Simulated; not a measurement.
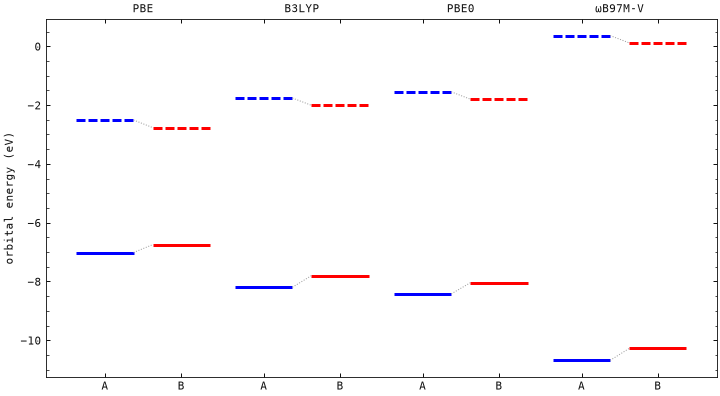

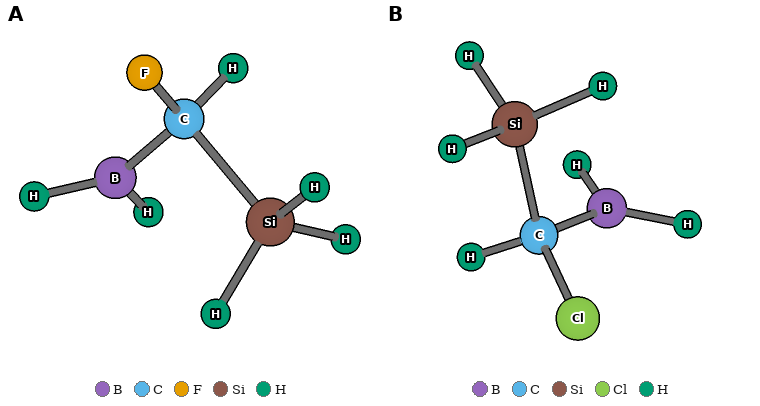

One change: A, CH₆BFSi (SMILES B[C@@H](F)[SiH3]), becomes B, CH₆BClSi (SMILES B[C@H]([SiH3])Cl). F on C is replaced by Cl. HOMO (solid) and LUMO (dashed) computed in def2-TZVPP at PBE0-D4/def2-TZVP geometries, both minima by their frequencies, gas phase. Empty levels above zero depend strongly on the basis.

Question: What does the change do to HOMO and LUMO?

Answer: PBE: the HOMO rises by 0.27 eV, the LUMO falls by 0.26 eV, and the separation goes from 4.51 to 3.98 eV. B3LYP: the HOMO rises by 0.40 eV, the LUMO falls by 0.25 eV, and the separation goes from 6.44 to 5.79 eV. PBE0: the HOMO rises by 0.38 eV, the LUMO falls by 0.25 eV, and the separation goes from 6.87 to 6.24 eV. ωB97M-V: the HOMO rises by 0.41 eV, the LUMO falls by 0.25 eV, and the separation goes from 11.05 to 10.39 eV.

Question: Do the functionals agree on the effect?

Answer: They agree on the direction for both levels; the HOMO shift lies between 0.27 and 0.41 eV and the LUMO shift between −0.26 and −0.25 eV, while the separations themselves differ by up to 6.5 eV between functionals.
